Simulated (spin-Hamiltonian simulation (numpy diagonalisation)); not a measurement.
# EPR of an aluminium centre as the crystal turns

Each point is a computed resonance of a spin-1/2 centre with an aluminium nucleus at 34 GHz for one direction of the field in the zy plane. Spin S = 1/2; g = 2.0121, 2.0192 and 2.0128 along x, y and z; A⊥(²⁷Al) = 489 MHz and A∥(²⁷Al) = 574 MHz.

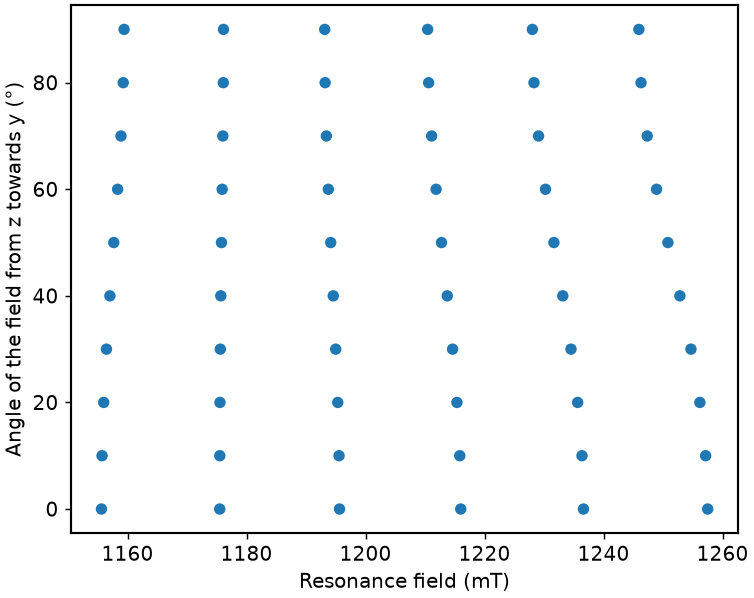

The ²⁷Al nucleus, with spin 5/2, splits the resonance into six. With the field along z the lines run from 1155.6 to 1257.5 mT, so |A| = g μ_B ΔB/h = 574 MHz for a mean step of 20.38 mT. With the field along y the lines run from 1159.4 to 1245.9 mT, so |A| = g μ_B ΔB/h = 489 MHz for a mean step of 17.30 mT.
